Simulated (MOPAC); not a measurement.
# C7H8 (2,5-norbornadiene) at PM6-D3H4

Aim: the vertical ionisation energy of C7H8 (2,5-norbornadiene) at PM6-D3H4, from 2 runs. 

Program for the calculation: MOPAC 23.2.5.

1 further run of the same task is left out (set aside as unsound or not needed).

**1. The structure to begin with**

C7H8: 15 atoms, total charge 0, spin state singlet. As SMILES, `C1=CC2C=CC1C2`. The shape was relaxed beforehand at PM6-D3H4. This is one conformer, not always the lowest.

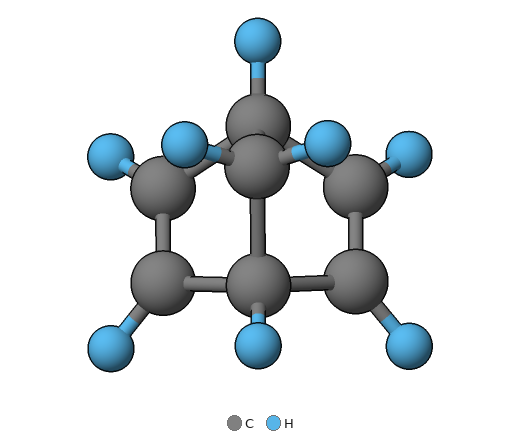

The structure, seen from a chosen angle (carbon grey, hydrogen blue).

**2. Vibrational wavenumbers at PM6-D3H4**

The input, c7h8.mop:

```
THERMO(298,398,100) FORCE SINGLET PM6-D3H4 AUX(PRECISION=6) THREADS=1

C1=CC2C=CC1C2
C     -0.364208 +1    -0.469921 +1     1.400364 +1
C      0.821903 +1    -0.885489 +1     0.917040 +1
C      1.062214 +1    -0.148437 +1    -0.414360 +1
C     -0.032403 +1    -0.672633 +1    -1.363269 +1
C     -1.218687 +1    -0.257321 +1    -0.880067 +1
C     -0.938071 +1     0.552103 +1     0.400519 +1
C      0.411969 +1     1.240768 +1    -0.041138 +1
H     -0.887483 +1    -0.750950 +1     2.289215 +1
H      1.519841 +1    -1.594501 +1     1.308317 +1
H      2.082286 +1    -0.141367 +1    -0.795960 +1
H      0.196728 +1    -1.264345 +1    -2.223636 +1
H     -2.210821 +1    -0.421385 +1    -1.242773 +1
H     -1.738768 +1     1.196708 +1     0.760559 +1
H      0.294102 +1     1.911780 +1    -0.907597 +1
H      0.928776 +1     1.754001 +1     0.786198 +1
```

The run is started by

```console
$ mopac c7h8.mop
```

c7h8.out:

```text
MOPAC v23.2.5
PM6-D3H4 CALCULATION RESULTS
[...]
           Empirical Formula: C7 H8  =    15 atoms
      MOLECULAR POINT GROUP   :   C2v
[...]
 DIPOLE           X         Y         Z       TOTAL
 POINT-CHG.     0.000     0.190     0.284     0.341
 HYBRID        -0.000    -0.027    -0.041     0.049
 SUM            0.000     0.162     0.242     0.292
          GRADIENT NORM =   0.13740
[...]
          ZERO POINT ENERGY      76.065 KCAL/MOL
[...]
 FREQUENCY           389.73         C  1 -- C  2         +17.0% (101.3%)      0.0%
[...]
 FREQUENCY           405.90         C  3 -- C  6          +9.5% ( 88.2%)    100.0%
[...]
 FREQUENCY          2782.75         C  2 -- H  9         +24.3% ( 50.0%)     99.9%
[...]
 FREQUENCY          2793.80         C  5 -- H 12         +24.0% ( 49.9%)     99.9%
[...]
 FREQUENCY          2796.69         C  7 -- H 14         +30.1% ( 54.3%)     97.7%
[...]
 FREQUENCY          2799.98         C  7 -- H 15         +17.3% ( 41.6%)     97.4%
[...]
   TEMP. (K)   PARTITION FUNCTION   H.O.F.    ENTHALPY  HEAT CAPACITY ENTROPY
                                   KCAL/MOL   CAL/MOLE    CAL/K/MOL  CAL/K/MOL
 298.00  VIB.     0.2191D+01                  1330.5376    15.0635     6.0232
         ROT.     0.6221D+05                   888.2803     2.9808    24.9161
         INT.     0.1363D+06                  2218.8179    18.0443    30.9392
         TRA.     0.8551D+27                  1480.4672     4.9680    39.4718
         TOT.                       57.105    3699.2851    23.0123    70.4110
 298.00  VIB.     0.2191D+01                  1330.5376    15.0635     6.0232
         ROT.     0.6221D+05                   888.2803     2.9808    24.9161
[...]
           FORCE CONSTANT IN CARTESIAN COORDINATES (Millidynes/A)
    ATOM   CHEMICAL       X               Y               Z
   NUMBER   SYMBOL  FORCE CONSTANT  FORCE CONSTANT  FORCE CONSTANT
      1       C       12.756501        7.517776        2.400015
      2       C       12.755604        7.518699        2.399990
      3       C        8.871557        5.949338        5.760930
      4       C       12.756876        3.148449        6.768967
      5       C       12.755229        3.148787        6.770276
      6       C        8.872035        5.949711        5.760079
      7       C        4.879417        7.257016        7.537296
      8       H        2.271873        2.768619        0.348840
      9       H        2.270763        2.769750        0.348819
     10       H        3.883225        0.804667        0.928312
[...]
 * JOB ENDED NORMALLY *
[...]
```

It took 0.12 s on 1 thread of Arm Neoverse V2, shared host.

**3. The doublet cation: the energy at PM6-D3H4**

The input, c7h8.mop:

```
PM6-D3H4 1SCF CHARGE=1 DISP AUX(PRECISION=9) THREADS=1
C7H8 energy

C     -0.364208 1    -0.469921 1     1.400364 1
C      0.821903 1    -0.885489 1     0.917040 1
C      1.062214 1    -0.148437 1    -0.414360 1
C     -0.032403 1    -0.672633 1    -1.363269 1
C     -1.218687 1    -0.257321 1    -0.880067 1
C     -0.938071 1     0.552103 1     0.400519 1
C      0.411969 1     1.240768 1    -0.041138 1
H     -0.887483 1    -0.750950 1     2.289215 1
H      1.519841 1    -1.594501 1     1.308317 1
H      2.082286 1    -0.141367 1    -0.795960 1
H      0.196728 1    -1.264345 1    -2.223636 1
H     -2.210821 1    -0.421385 1    -1.242773 1
H     -1.738768 1     1.196708 1     0.760559 1
H      0.294102 1     1.911780 1    -0.907597 1
H      0.928776 1     1.754001 1     0.786198 1
```

The run is started by

```console
$ mopac c7h8.mop
```

c7h8.out:

```text
MOPAC v23.2.5
PM6-D3H4 CALCULATION RESULTS
[...]
           Empirical Formula: C7 H8  =    15 atoms
      MOLECULAR POINT GROUP   :   C2v
[...]
     SCF FIELD WAS ACHIEVED
[...]
                              SUM =        270.07750 KCAL/MOL = FINAL HEAT OF FORMATION
          TOTAL ENERGY            =       -954.62043 EV
          ELECTRONIC ENERGY       =      -4517.23018 EV
          CORE-CORE REPULSION     =       3562.60975 EV
          COSMO AREA              =        130.20 SQUARE ANGSTROMS
          COSMO VOLUME            =        124.25 CUBIC ANGSTROMS
          IONIZATION POTENTIAL    =         14.919022 EV
          ALPHA SOMO LUMO (EV)    =        -16.135 -5.570
          BETA  SOMO LUMO (EV)    =        -14.919 -8.918
          NO. OF ALPHA ELECTRONS  =         18
          NO. OF BETA  ELECTRONS  =         17
          MOLECULAR WEIGHT        =         92.1402         POINT GROUP:  C2v
[...]
                             CARTESIAN COORDINATES
   1    C       -0.364208000    -0.469921000     1.400364000
   2    C        0.821903000    -0.885489000     0.917040000
   3    C        1.062214000    -0.148437000    -0.414360000
   4    C       -0.032403000    -0.672633000    -1.363269000
   5    C       -1.218687000    -0.257321000    -0.880067000
   6    C       -0.938071000     0.552103000     0.400519000
   7    C        0.411969000     1.240768000    -0.041138000
   8    H       -0.887483000    -0.750950000     2.289215000
   9    H        1.519841000    -1.594501000     1.308317000
  10    H        2.082286000    -0.141367000    -0.795960000
  11    H        0.196728000    -1.264345000    -2.223636000
  12    H       -2.210821000    -0.421385000    -1.242773000
  13    H       -1.738768000     1.196708000     0.760559000
[...]
              NET ATOMIC CHARGES AND DIPOLE CONTRIBUTIONS
  ATOM NO.   TYPE          CHARGE      No. of ELECS.   s-Pop       p-Pop
    1          C           0.000169        3.9998     1.16155     2.83828
    2          C           0.000146        3.9999     1.16156     2.83830
    3          C          -0.150498        4.1505     1.12014     3.03036
    4          C           0.000283        3.9997     1.16157     2.83814
    5          C           0.000314        3.9997     1.16160     2.83808
    6          C          -0.150522        4.1505     1.12016     3.03036
    7          C          -0.245355        4.2454     1.12915     3.11621
    8          H           0.198032        0.8020     0.80197
    9          H           0.198039        0.8020     0.80196
   10          H           0.194919        0.8051     0.80508
   11          H           0.198035        0.8020     0.80196
   12          H           0.198035        0.8020     0.80196
[...]
 DIPOLE           X         Y         Z       TOTAL
 POINT-CHG.    -0.350    -1.038     0.032     1.096
 HYBRID        -0.136    -0.404     0.013     0.426
 SUM           -0.486    -1.441     0.045     1.522
[...]
                    (S**2)  =    0.753496
[...]
 * JOB ENDED NORMALLY *
[...]
```

Wall time 0.04 s (1 thread of Arm Neoverse V2, shared host).

**4. What came out**

Level: PM6-D3H4.

```
                                          quantity           value
                run 2, PM6-D3H4: heat of formation   57.1 kcal/mol
       run 2, PM6-D3H4: lowest harmonic wavenumber        390 cm⁻¹
      run 2, PM6-D3H4: highest harmonic wavenumber       2800 cm⁻¹
                run 2, PM6-D3H4: zero-point energy    318.3 kJ/mol
                      doublet cation: total energy    -35.08165 Eh
        doublet cation: HOMO energy (over α and β)       -14.92 eV
        doublet cation: LUMO energy (over α and β)        -8.92 eV
                 doublet cation: dispersion energy    -7.97 kJ/mol
                 doublet cation: heat of formation  270.1 kcal/mol
                              doublet cation: ⟨S²⟩           0.753
vertical ionisation energy (to the doublet cation)        9.235 eV
```

Removing an electron at fixed nuclei costs 9.24 eV (891 kJ/mol). All 39 modes (run 2, PM6-D3H4) are real, so the shape is a minimum at this level.
